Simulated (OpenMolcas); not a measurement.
## Multiconfigurational calculation for Cm⁴⁺ (part 2 of 2)

Continued. System: Cm⁴⁺, among 8 point charges of −1 e at 2.72 Å, cube (Oh), whose field is part of the energies. Method: state-averaged CASSCF, active space 6 electrons in the shell 5f, basis ANO-RCC-VTZP, DKH2 scalar Hamiltonian, spin-orbit coupling by RASSI with atomic mean-field integrals (OpenMolcas).

**Log (extracts), continued**
```
--- RASSI ---
SPIN-FREE ENERGIES:
  (Shifted by EMIN (a.u.) =     -31194.7393001315)

 SF State       Relative EMIN(au)   Rel lowest level(eV)    D:o, cm**(-1)      L_eff

     1             0.0000000000        0.0000000000              0.0000         3.0
     2             0.0012028393        0.0327309252            263.9927         3.0
     3             0.0012028393        0.0327309252            263.9927         3.0
     4             0.0012028393        0.0327309252            263.9927         3.0
     5             0.0016973775        0.0461879944            372.5313         3.0
     6             0.0016973775        0.0461879944            372.5313         3.0
     7             0.0016973775        0.0461879944            372.5313         3.0
     8             0.0930527897        2.5320954014          20422.7267         2.0
     9             0.0930527897        2.5320954014          20422.7267         2.0
    10             0.0933959042        2.5414320234          20498.0316         2.0
    11             0.0933959042        2.5414320234          20498.0316         2.0
    12             0.0933959042        2.5414320234          20498.0316         2.0
    13             0.1035293443        2.8171769744          22722.0647         8.0
    14             0.1035460874        2.8176325777          22725.7394         8.0
    15             0.1035460874        2.8176325777          22725.7394         8.0
    16             0.1035460874        2.8176325777          22725.7394         8.0
    17             0.1035549679        2.8178742303          22727.6884         8.0
    18             0.1035549679        2.8178742303          22727.6884         8.0
    19             0.1045074706        2.8437931481          22936.7386         8.0
    20             0.1045074706        2.8437931481          22936.7386         8.0
    21             0.1045074706        2.8437931481          22936.7386         8.0
    22             0.1046627214        2.8480177364          22970.8122         8.0
    23             0.1046627214        2.8480177364          22970.8122         8.0
    24             0.1046627214        2.8480177364          22970.8122         8.0
    25             0.1049571649        2.8560299535          23035.4351         8.0
    26             0.1049571649        2.8560299535          23035.4351         8.0
    27             0.1050191921        2.8577177981          23049.0485         8.0
    28             0.1050191921        2.8577177981          23049.0485         8.0
    29             0.1050191921        2.8577177981          23049.0485         8.0
    30             0.1093138241        2.9745806908          23991.6113         4.0
    31             0.1093138241        2.9745806908          23991.6113         4.0
    32             0.1093138241        2.9745806908          23991.6113         4.0
    33             0.1096877299        2.9847551850          24073.6741         4.0
    34             0.1096877299        2.9847551850          24073.6741         4.0
    35             0.1099013660        2.9905685189          24120.5618         4.0
    36             0.1099013660        2.9905685189          24120.5618         4.0
    37             0.1099013660        2.9905685189          24120.5618         4.0
    38             0.1102157298        2.9991227939          24189.5567         4.0
    39             0.1241631089        3.3786503138          27250.6526         5.0
    40             0.1241631089        3.3786503138          27250.6526         5.0
Eigenvalues of complex Hamiltonian:
   -----------------------------------
  (Shifted by EMIN (a.u.) =     -31194.7393001315)

 SO State       Relative EMIN(au)   Rel lowest level(eV)    D:o, cm**(-1)     J-value

     1            -0.0724996405        0.0000000000              0.0000         0.0
     2            -0.0604116810        0.3289301365           2653.0005         0.6
     3            -0.0604116810        0.3289301363           2653.0005         1.0
     4            -0.0604116810        0.3289301361           2653.0005         0.6
     5            -0.0450156581        0.7478772616           6032.0369         1.8
     6            -0.0450156581        0.7478772617           6032.0369         1.8
     7            -0.0450156581        0.7478772617           6032.0369         1.1
     8            -0.0445327803        0.7610170364           6138.0163         1.6
     9            -0.0445327803        0.7610170367           6138.0163         1.6
    10            -0.0311367154        1.1255425331           9078.1128         2.4
    11            -0.0311367154        1.1255425331           9078.1128         2.4
    12            -0.0311367154        1.1255425332           9078.1128         2.4
    13            -0.0310345507        1.1283225752           9100.5353         3.0
    14            -0.0310345507        1.1283225753           9100.5353         2.0
    15            -0.0310345507        1.1283225752           9100.5353         2.0
    16            -0.0307790425        1.1352753062           9156.6129         2.4
    17            -0.0200125913        1.4282453703          11519.5758         3.2
    18            -0.0196815825        1.4372525779          11592.2238         3.4
    19            -0.0196815825        1.4372525777          11592.2238         3.8
    20            -0.0196815825        1.4372525778          11592.2238         2.3
    21            -0.0194494544        1.4435691043          11643.1700         3.3
    22            -0.0194494544        1.4435691044          11643.1700         3.1
    23            -0.0194406710        1.4438081135          11645.0978         3.0
    24            -0.0194406710        1.4438081138          11645.0978         3.0
    25            -0.0194406710        1.4438081136          11645.0978         3.5
    26            -0.0099481967        1.7021114982          13728.4551         3.7
    27            -0.0099481967        1.7021114981          13728.4551         4.6
    28            -0.0099481967        1.7021114981          13728.4551         3.7
    29            -0.0099397670        1.7023408811          13730.3052         3.5
    30            -0.0099397670        1.7023408812          13730.3052         4.8
    31            -0.0099397670        1.7023408814          13730.3052         3.6
    32            -0.0094979413        1.7143635707          13827.2747         4.6
    33            -0.0094979413        1.7143635707          13827.2747         3.3
    34            -0.0094604981        1.7153824532          13835.4925         4.3
    35            -0.0094604981        1.7153824531          13835.4925         3.4
    36            -0.0094604981        1.7153824531          13835.4925         4.3
    37            -0.0026686489        1.9001980856          15326.1311         5.4
    38            -0.0026686489        1.9001980854          15326.1311         4.3
    39            -0.0026686489        1.9001980858          15326.1312         4.6
    40            -0.0026441408        1.9008649837          15331.5100         4.8
    41            -0.0026441408        1.9008649834          15331.5100         4.8
Weights of the five most important spin-orbit-free states for each spin-orbit state.

 SO State  Total energy (au)           Spin-free states, spin, and weights
 -------------------------------------------------------------------------------------------------------
    1        -0.072500       1 3.0  0.0864    3 3.0  0.0820    4 3.0  0.0820    2 3.0  0.0820    5 3.0  0.0802
    2        -0.060412       6 3.0  0.1450    7 3.0  0.1352    1 3.0  0.1063    9 2.0  0.1025    4 3.0  0.1015
    3        -0.060412       5 3.0  0.1448    7 3.0  0.1415    2 3.0  0.1140    1 3.0  0.1063    3 3.0  0.0928
    4        -0.060412       6 3.0  0.1413    5 3.0  0.1354    3 3.0  0.1091    1 3.0  0.1063    4 3.0  0.1053
    5        -0.045016       1 3.0  0.2150    5 3.0  0.1821    2 3.0  0.1809    4 3.0  0.1706    3 3.0  0.0426
    6        -0.045016       1 3.0  0.2150    2 3.0  0.1957    7 3.0  0.1714    3 3.0  0.1659   10 2.0  0.0366
    7        -0.045016       1 3.0  0.2150    4 3.0  0.1910    3 3.0  0.1856    6 3.0  0.1746   11 2.0  0.0388
    8        -0.044533       5 3.0  0.1907    6 3.0  0.1761    7 3.0  0.1616    3 3.0  0.1508    2 3.0  0.1003
    9        -0.044533       7 3.0  0.1907    6 3.0  0.1762    5 3.0  0.1616    4 3.0  0.1501    2 3.0  0.1017
   10        -0.031137       6 3.0  0.1553    1 3.0  0.1530    5 3.0  0.1475    7 3.0  0.1471    3 3.0  0.1348
   11        -0.031137       1 3.0  0.1530    7 3.0  0.1528    5 3.0  0.1505    6 3.0  0.1466    4 3.0  0.1425
   12        -0.031137       1 3.0  0.1530    5 3.0  0.1519    7 3.0  0.1499    6 3.0  0.1480    3 3.0  0.1310
```

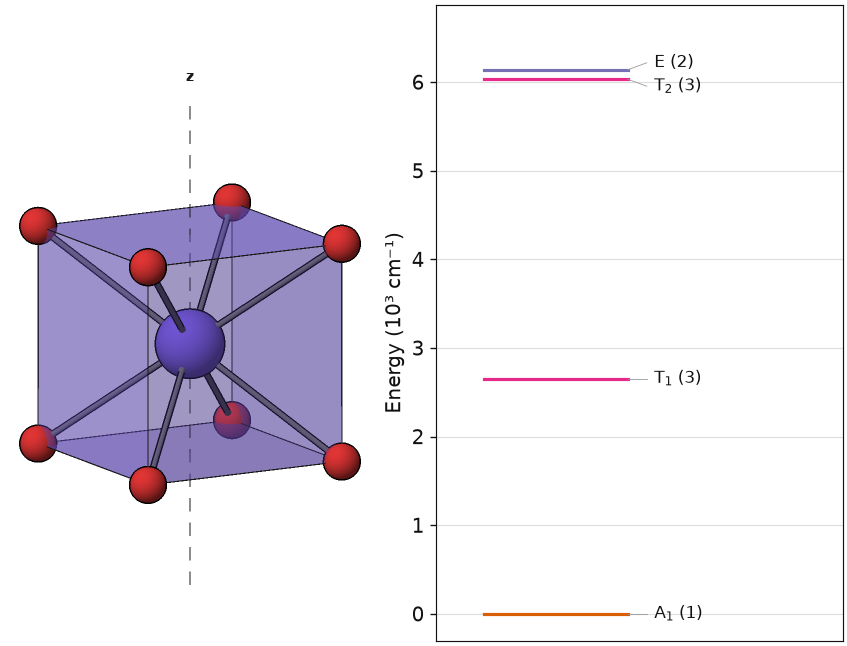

Fig. 1: Cm⁴⁺ (5f⁶) among 8 point charges of −1 e at 2.72 Å, arranged as: cube (Oh), with its levels. Labels give the representation in O, Td, D4 or D3 as the site allows (double group for half-integer spin) where it could be assigned and, in brackets, the degeneracy; spin-free states, where drawn, share the zero of the spin-orbit levels. The ground level is A₁, non-degenerate, 57 % from states of spin multiplicity 7 (of the 140 states of multiplicity 5, 91 enter the spin-orbit step), effective J = 0.00, with |mJ| = 0 the largest share (100 %). The next level lies at 2,650 cm⁻¹ (T₁).

Outcome of the run: converged.

Cost: the OpenMolcas run behind this took 2.7 min of wall time on one thread of Arm Neoverse N1. Launch command: `OMP_NUM_THREADS=1 MOLCAS_MEM=2252 MOLCAS_PROJECT=a pymolcas a.inp > a.log`. The host was shared, so the time is rough.
